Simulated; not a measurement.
# AlFH2O: molecular dynamics, part 2 of 2

The plan is to follow the molecule's vibrations and see whether its bonds hold. The start is relaxed first. Runs: 100 steps of 1 fs under a Langevin thermostat, set from 3000 K to 750 K by a schedule; 100 steps of 1 fs at constant energy, with velocities drawn for 700 K; 100 steps of 0.25 fs at constant energy, with velocities drawn for 700 K.

RKS PBE0/def2-SVP. Earlier steps stand in the parts before.

## 10. Snapshots as a file

Extended XYZ, with forces in eV/Å:

```xyz
5
time_fs=12.0 T=1100 dE=-0.1526
Al   -0.666   -0.035    0.392    1.181   -1.586   -0.777
F    -0.055   -0.521    1.875   -0.324    0.525   -0.148
O     0.261   -0.706   -0.939   -1.568    9.154   -0.760
H     0.333   -1.536   -0.762    1.317   -8.786    1.446
H    -2.113    0.297    0.037   -0.607    0.693    0.240
5
time_fs=25.0 T=530 dE=0.0651
Al   -0.689    0.019    0.351    1.253   -2.420    1.721
F    -0.020   -0.550    1.908   -1.270    1.313   -2.013
O     0.307   -0.632   -0.903   -0.172   -4.448    0.402
H     0.353   -1.749   -0.801   -0.015    5.041   -0.397
H    -2.215    0.304    0.065    0.204    0.513    0.288
5
time_fs=38.0 T=1846 dE=-0.4542
Al   -0.646   -0.062    0.379   -2.703    0.290   -1.618
F    -0.073   -0.482    1.810    0.590   -0.132    2.490
O     0.307   -0.714   -0.824   -0.142    2.956   -0.807
H     0.406   -1.617   -0.889    0.650   -3.077   -0.357
H    -2.280    0.392    0.138    1.605   -0.036    0.292
5
time_fs=50.0 T=2694 dE=-0.7800
Al   -0.724   -0.138    0.359    0.251   -0.266   -0.149
F    -0.100   -0.412    1.855    0.024    0.038    0.829
O     0.326   -0.682   -0.853    0.174   -2.692   -0.834
H     0.501   -1.680   -0.976   -0.289    2.721    0.305
H    -2.144    0.476    0.242   -0.159    0.198   -0.151
5
time_fs=62.0 T=2147 dE=-0.5668
Al   -0.790   -0.226    0.330    3.312   -0.675    1.767
F    -0.124   -0.346    1.965   -0.953   -0.092   -2.157
O     0.321   -0.701   -0.938   -0.595   -2.100    0.468
H     0.623   -1.662   -1.057   -0.616    2.369    0.329
H    -2.035    0.599    0.328   -1.147    0.497   -0.407
5
time_fs=75.0 T=2185 dE=-0.5852
Al   -0.713   -0.339    0.385   -0.986    2.109   -1.092
F    -0.210   -0.284    1.943    0.546   -0.613    0.735
O     0.246   -0.758   -0.983   -1.751    1.486    1.123
H     0.705   -1.550   -1.122    1.137   -1.648   -0.350
H    -2.042    0.767    0.358    1.055   -1.334   -0.416
5
time_fs=88.0 T=1434 dE=-0.2852
Al   -0.687   -0.336    0.401   -2.085    2.377    0.737
F    -0.259   -0.271    1.973    0.778   -0.662    1.050
O     0.059   -0.812   -0.966    4.777   -4.008   -2.616
H     0.899   -1.482   -1.213   -3.854    3.092    1.209
H    -1.915    0.750    0.321    0.384   -0.799   -0.380
5
time_fs=100.0 T=1197 dE=-0.1891
Al   -0.723   -0.245    0.403    4.035   -2.698    0.296
F    -0.248   -0.306    2.073   -0.200   -0.306   -1.887
O     0.054   -0.996   -1.025   -7.710    3.367    3.682
H     0.850   -1.271   -1.219    6.596   -2.382   -1.413
H    -1.780    0.654    0.227   -2.722    2.019   -0.678
```

Reading of run 2. The temperature starts at 700 K and averages 1873 K in the second half, where it ranges from 1068 to 2865 K; the start was no minimum (force components up to 5.7 eV/Å), and the potential energy that it sheds (92 meV/atom) turns into motion, which in so few atoms is no thermal temperature. The total energy strays from its start by at most 2.06 meV/atom, 1.6 % of the mean kinetic energy, which is good for a step of 1 fs. No bond forms or breaks.

## 11. Run 3

100 steps of 0.25 fs at constant energy, with velocities drawn for 700 K, from the relaxed start. H is given a mass of 2.014 u.

Contents of input.yaml:

```yaml
crystal:
  periodic: [false, false, false]
  atoms:
    - { symbol: Al, position_ang: [-0.060942, -0.07582, -0.071296] }
    - { symbol: F, position_ang: [0.117283, -0.07566, 1.583014] }
    - { symbol: O, position_ang: [1.269226, -0.416568, -1.055488] }
    - { symbol: H, position_ang: [2.160807, -0.622024, -0.771155] }
    - { symbol: H, position_ang: [-1.454474, 0.238172, -0.709976] }
basis:
  gaussian: { orbitals: def2-SVP }
hamiltonian:
  xc: pbe0
md:
  timestep: 0.25
  n_steps: 100
  ensemble: nve
  temperature: 700.0
  initial_velocities: maxwell_boltzmann
  seed: 948903
  masses: [{ species: H, mass: 2.014 }]
```

Started as:

```
$ dft run input.yaml --threads 1 --pin off --max-ram 2048MiB --backend cpu --events-out ev --progress --plain --runs-dir out
```

Standard output, cut to the lines that bear on the results:

```text
Warning: RAYON_NUM_THREADS=1 ignored (pool sized by the plan → 1); use --threads N
[...]
Functional definition: PBE0
[...]
551 factors; integrals over basis functions are off by at most 3.3e-4 eV
[...]
mean field -11382.78052438 eV, -418.3094687454 hartree, gradient 5.1e-5 eV, S^2 0.000000; 0 other end points of the search recorded, 0 dependent functions left out
[...]
reference -11382.78055058 eV, -418.3094697079 hartree; 16, 16 occupied and 40, 40 virtual orbitals, 551 factors
md step     0: t =     0.00 fs  T =   700.0 K  F+E_penalty+E_count = -11382.78052438 eV  E_kin = 0.271446 eV  conserved = -11382.50907839 eV  (21 SCF iters)
[...]
md step    12: t =     3.00 fs  T =   578.1 K  F+E_penalty+E_count = -11382.73320496 eV  E_kin = 0.224179 eV  conserved = -11382.50902584 eV  (20 SCF iters)
[...]
md step    24: t =     6.00 fs  T =   455.8 K  F+E_penalty+E_count = -11382.68574874 eV  E_kin = 0.176752 eV  conserved = -11382.50899672 eV  (20 SCF iters)
[...]
md step    36: t =     9.00 fs  T =   471.3 K  F+E_penalty+E_count = -11382.69182428 eV  E_kin = 0.182769 eV  conserved = -11382.50905525 eV  (20 SCF iters)
[...]
md step    48: t =    12.00 fs  T =   367.4 K  F+E_penalty+E_count = -11382.65152586 eV  E_kin = 0.142482 eV  conserved = -11382.50904425 eV  (20 SCF iters)
md step    49: t =    12.25 fs  T =   350.9 K  F+E_penalty+E_count = -11382.64509567 eV  E_kin = 0.136056 eV  conserved = -11382.50903926 eV  (17 SCF iters)
```

## 12. The output, continued: dynamics from the start

Output, continued, cut to the lines that bear on the results:

```text
md step    50: t =    12.50 fs  T =   333.7 K  F+E_penalty+E_count = -11382.63844058 eV  E_kin = 0.129406 eV  conserved = -11382.50903411 eV  (17 SCF iters)
[...]
md step    62: t =    15.50 fs  T =   152.0 K  F+E_penalty+E_count = -11382.56792344 eV  E_kin = 0.058928 eV  conserved = -11382.50899505 eV  (17 SCF iters)
[...]
md step    74: t =    18.50 fs  T =   126.2 K  F+E_penalty+E_count = -11382.55793623 eV  E_kin = 0.048936 eV  conserved = -11382.50900033 eV  (17 SCF iters)
[...]
md step    86: t =    21.50 fs  T =   222.4 K  F+E_penalty+E_count = -11382.59527280 eV  E_kin = 0.086223 eV  conserved = -11382.50904936 eV  (18 SCF iters)
[...]
md step    98: t =    24.50 fs  T =   213.7 K  F+E_penalty+E_count = -11382.59191850 eV  E_kin = 0.082871 eV  conserved = -11382.50904751 eV  (17 SCF iters)
[...]
md step    99: t =    24.75 fs  T =   205.4 K  F+E_penalty+E_count = -11382.58870509 eV  E_kin = 0.079664 eV  conserved = -11382.50904144 eV  (17 SCF iters)
[...]
md step   100: t =    25.00 fs  T =   196.7 K  F+E_penalty+E_count = -11382.58531852 eV  E_kin = 0.076283 eV  conserved = -11382.50903548 eV  (22 SCF iters)
Total energy: -11382.58534486 eV, -418.3022960303 hartree
Atom 0 at    -0.133552    -0.034772    -0.093921 Å, force     1.593929    -0.645588     0.232694 eV/Å
Atom 1 at     0.213785    -0.112394     1.523999 Å, force    -0.619066     0.274824     0.539502 eV/Å
Atom 2 at     1.267689    -0.440248    -0.928278 Å, force    -0.441376     0.182159    -0.820454 eV/Å
Atom 3 at     2.193279    -0.542534    -0.753192 Å, force     0.317350    -0.054151     0.235501 eV/Å
Atom 4 at    -1.412291     0.143397    -0.878675 Å, force    -0.850837     0.242755    -0.187242 eV/Å
Dipole moment:     0.022113     0.107484    -0.120638 e Å
```

Wall time 1.9 min (1 thread of Arm Neoverse V1, shared host); peak memory 0.096 GiB.

## 13. What the atoms did

One step in 4; energies are changes from step 0:

```csv
time (fs),T (K),potential energy change (meV/atom),total energy change (meV/atom)
0.0,700,0.0,0.00
1.0,684,1.3,0.00
2.0,639,4.7,0.00
3.0,578,9.5,0.01
4.0,519,14.1,0.01
5.0,476,17.4,0.02
6.0,456,19.0,0.02
7.0,456,18.9,0.01
8.0,466,18.1,0.01
9.0,471,17.7,0.00
10.0,459,18.7,0.00
11.0,424,21.4,0.00
12.0,367,25.8,0.01
13.0,299,31.1,0.01
14.0,230,36.4,0.01
15.0,174,40.8,0.02
16.0,135,43.8,0.02
17.0,117,45.2,0.02
18.0,118,45.1,0.02
19.0,138,43.6,0.01
20.0,171,41.1,0.01
21.0,207,38.3,0.01
22.0,234,36.1,0.00
23.0,242,35.5,0.00
24.0,228,36.6,0.00
25.0,197,39.0,0.01
```

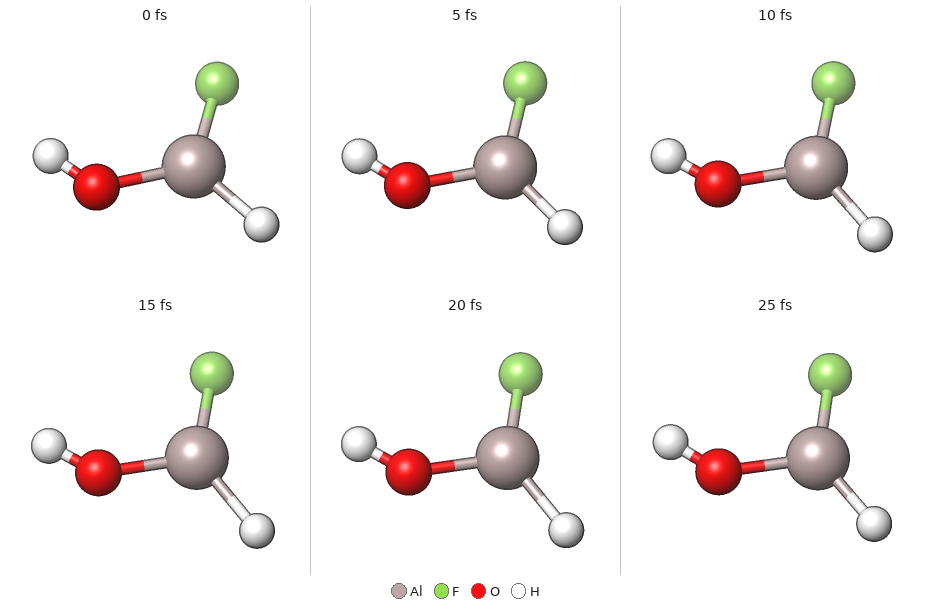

Six frames of the run, seen from a chosen angle. Sticks join atoms within a bonding distance in each frame.

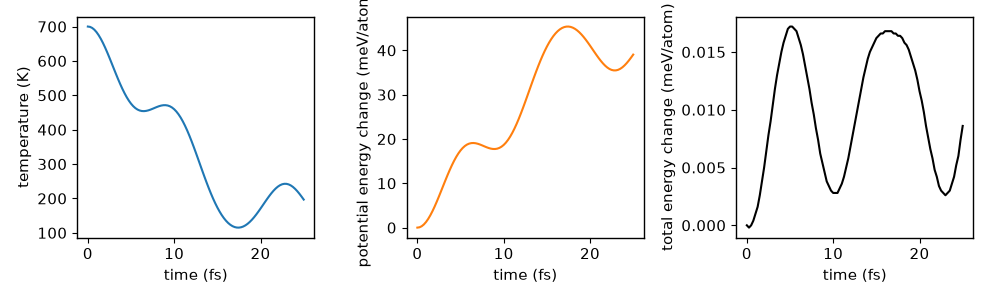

Time series of the run, each on its own scale.

## 14. Snapshots as a file

Extended XYZ, with forces in eV/Å:

```xyz
5
time_fs=3.0 T=578 dE=0.0473
Al   -0.079   -0.066   -0.081    1.197   -0.329    0.841
F     0.136   -0.083    1.582   -0.191    0.066   -0.319
O     1.268   -0.420   -1.031   -0.323    0.097   -0.251
H     2.167   -0.612   -0.788    0.316   -0.070    0.135
H    -1.395    0.202   -0.745   -1.000    0.236   -0.406
5
time_fs=6.2 T=454 dE=0.0954
Al   -0.094   -0.057   -0.088    1.583   -0.469    1.258
F     0.156   -0.090    1.579   -0.383    0.138   -0.539
O     1.265   -0.424   -1.006    0.248    0.003   -0.318
H     2.185   -0.604   -0.801   -0.217    0.039    0.062
H    -1.377    0.174   -0.801   -1.232    0.290   -0.462
5
time_fs=9.5 T=468 dE=0.0899
Al   -0.103   -0.050   -0.092    0.800   -0.397    0.839
F     0.174   -0.097    1.573   -0.527    0.198   -0.558
O     1.264   -0.428   -0.983    0.415   -0.007   -0.463
H     2.194   -0.594   -0.811   -0.341    0.057    0.083
H    -1.417    0.160   -0.878   -0.346    0.149    0.101
5
time_fs=12.5 T=334 dE=0.1421
Al   -0.109   -0.045   -0.092    0.047   -0.336    0.218
F     0.188   -0.103    1.565   -0.612    0.237   -0.425
O     1.265   -0.431   -0.965   -0.173    0.110   -0.649
H     2.190   -0.582   -0.816    0.241   -0.045    0.197
H    -1.470    0.154   -0.945    0.497    0.034    0.659
5
time_fs=15.5 T=152 dE=0.2126
Al   -0.115   -0.040   -0.091   -0.281   -0.333   -0.218
F     0.199   -0.107    1.556   -0.658    0.263   -0.199
O     1.265   -0.434   -0.950   -0.175    0.117   -0.724
H     2.194   -0.573   -0.812    0.227   -0.040    0.204
H    -1.504    0.150   -0.985    0.887   -0.007    0.936
5
time_fs=18.8 T=132 dE=0.2205
Al   -0.122   -0.037   -0.091   -0.130   -0.385   -0.380
F     0.207   -0.110    1.544   -0.674    0.279    0.081
O     1.264   -0.437   -0.938    0.404    0.044   -0.711
H     2.206   -0.563   -0.799   -0.382    0.044    0.130
H    -1.498    0.145   -0.983    0.781    0.018    0.881
5
time_fs=22.0 T=234 dE=0.1806
Al   -0.129   -0.035   -0.092    0.605   -0.507   -0.195
F     0.212   -0.112    1.533   -0.660    0.283    0.336
O     1.266   -0.439   -0.931    0.082    0.108   -0.749
H     2.202   -0.553   -0.779   -0.144    0.006    0.163
H    -1.456    0.142   -0.939    0.118    0.111    0.445
5
time_fs=25.0 T=197 dE=0.1952
Al   -0.134   -0.035   -0.094    1.594   -0.646    0.233
F     0.214   -0.112    1.524   -0.619    0.275    0.539
O     1.268   -0.440   -0.928   -0.441    0.182   -0.821
H     2.193   -0.542   -0.753    0.317   -0.054    0.235
H    -1.412    0.143   -0.879   -0.851    0.243   -0.187
```

On run 3: The temperature starts at 700 K and averages 193 K in the second half, where it ranges from 115 to 334 K. The total energy strays from its start by at most 0.02 meV/atom, under 0.1 % of the mean kinetic energy, which is good for a step of 0.25 fs. The bonds all hold.

## 15. Results

The summary covers parts 1 to 2.

| quantity | value |
| --- | --- |
| relaxation of the start | 7 moves, 0.366 eV lower |
| run 1: length | 100 steps of 1 fs |
| run 1: temperature, first and last step | 2400 and 1869 K |
| run 1: temperature, second half | mean 2093 K, from 1370 to 2681 K |
| run 1: potential energy, second half | +194 meV/atom from this run's first step |
| run 1: bonds formed or broken | 0 |
| run 2: length | 100 steps of 1 fs |
| run 2: temperature, first and last step | 700 and 1197 K |
| run 2: temperature, second half | mean 1873 K, from 1068 to 2865 K |
| run 2: potential energy, second half | -92 meV/atom from this run's first step |
| run 2: largest change of the total energy | 2.06 meV/atom |
| run 2: bonds formed or broken | 0 |
| run 3: length | 100 steps of 0.25 fs |
| run 3: temperature, first and last step | 700 and 197 K |
| run 3: temperature, second half | mean 193 K, from 115 to 334 K |
| run 3: potential energy, second half | +39 meV/atom from this run's first step |
| run 3: largest change of the total energy | 0.02 meV/atom |
| run 3: bonds formed or broken | 0 |

**Reading.** Mean temperatures of the second halves: 2093 K, 1873 K, 193 K. No bond formed or broke in any run. Averages from a run of 25 fs with 5 atoms are rough. The nuclei move classically, without zero-point motion, which matters most for hydrogen.
